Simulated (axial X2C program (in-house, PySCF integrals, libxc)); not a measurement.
Relativistic diatomic calculation, with input and output: IBr

- system: IBr, single determinant with M_S = 1 and |Λ| = 1 (not the lowest found).
- method: PBE0, spin-free X2C-1e, I dyall-cv3z, Br dyall-cv3z (cores contracted) (axial X2C program (in-house, PySCF integrals, libxc))

**Input file**
```
{"zs": [53, 35], "q": 0, "bas": ["dyall-cv3z", "dyall-cv3z"], "levels": ["PBE0", "HF", "B97-3"], "cc": true, "r0": 2.47, "thr": -2.0, "nmax": 90, "npts": 10, "nst": 2, "ntry": 6}
```

The line is the task of a batch: nuclear charges, charge, bases, the levels to run, a first guess of the distance and further settings. This report covers PBE0 without spin-orbit coupling. The log is that of the reference distance 2.484 Å.

Hardware: 1 thread of Arm Neoverse V1, 24 GiB of memory available, shared host.

Launched within a batch (the task file carries these settings):
```bash
python <driver script> task.json out
```

**Output**
```
spin-free X2C-1e  PBE0
basis functions 226  fitting functions 1205  grid points 5805
iter        total energy     max residual
   1      -9721.314513031     8.22e-01
   2      -9721.344245667     1.32e-03
   3      -9721.344252109     6.51e-04
   4      -9721.344253671     4.12e-04
   5      -9721.344255270     1.16e-04
   6      -9721.344255379     9.30e-05
   7      -9721.344255472     8.39e-06
   8      -9721.344255473     1.14e-05
converged
one-electron -14166.05833284  Coulomb 4325.15116000  exact exchange -67.86258762  xc functional -207.75312877  nuclear repulsion 395.17863376
```

**The points of the curve**

| R (Å) | E (hartree) | dipole (D; origin at the first atom, positive when the second is positive) | highest filled (eV) | lowest empty (eV) |
| --- | --- | --- | --- | --- |
| 2.161 | −9721.258525 | −0.10 | −4.06 | −5.19 |
| 2.260 | −9721.297418 | −0.38 | −4.64 | −5.33 |
| 2.335 | −9721.318209 | −0.56 | −5.06 | −5.43 |
| 2.409 | −9721.333423 | −0.72 | −5.45 | −5.53 |
| 2.484 | −9721.344255 | −0.86 | −5.82 | −5.62 |
| 2.571 | −9721.352590 | −1.01 | −6.21 | −5.73 |
| 2.658 | −9721.357397 | −1.13 | −6.57 | −5.83 |
| 2.770 | −9721.359816 | −1.27 | −6.97 | −5.95 |
| 2.906 | −9721.358928 | −1.42 | −7.40 | −6.08 |

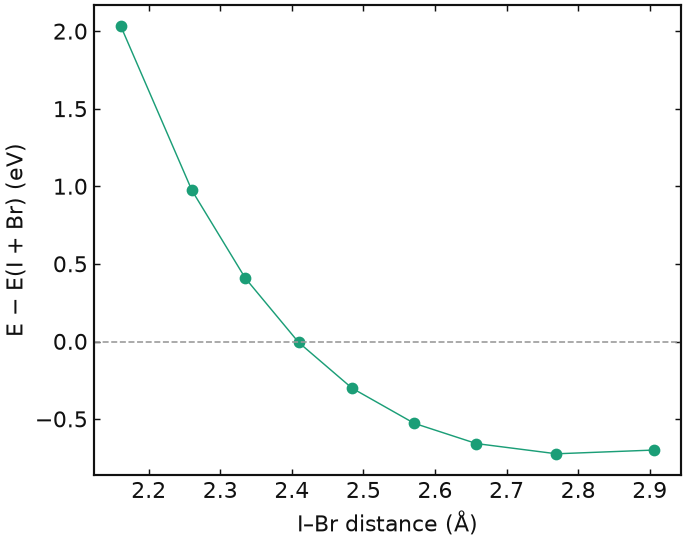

Energy at 9 bond lengths, for one set of occupations held fixed; the line joins the points. The lowest point is at 2.77 Å; the points are too few or too rough near it for spectroscopic constants. The lowest point lies 0.72 eV below I + Br.

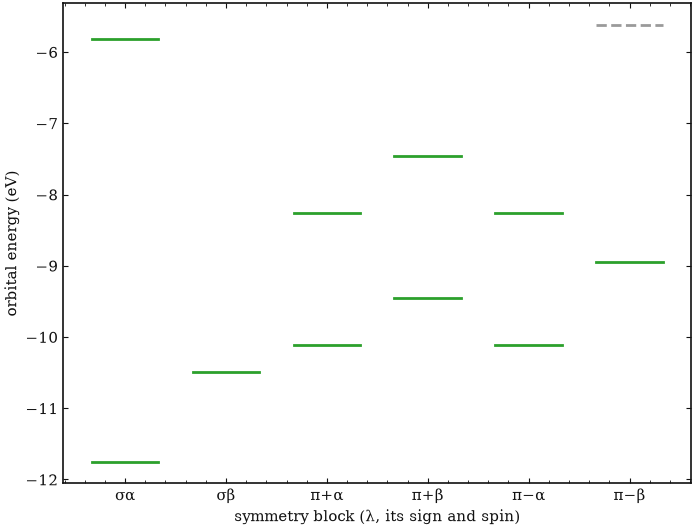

Orbital energies near the frontier at 2.48 Å, filled (solid) and empty (dashed); a label such as π−α means λ = −1 and α spin. The highest filled orbital (σα; 45 % I p, 35 % Br p) lies at −5.82 eV, the lowest empty one (π−β; 62 % I p, 36 % Br p) at −5.62 eV.

**Summary**

- outcome: converged
- largest ⟨S²⟩ along the curve: 2.00
- wall time: 8.1 s
- peak memory: 0.96 GiB

**Notes**

Caveats: 9 of the 10 points asked for were kept; at some distances an empty level lies below a filled one, since the occupations are held fixed.
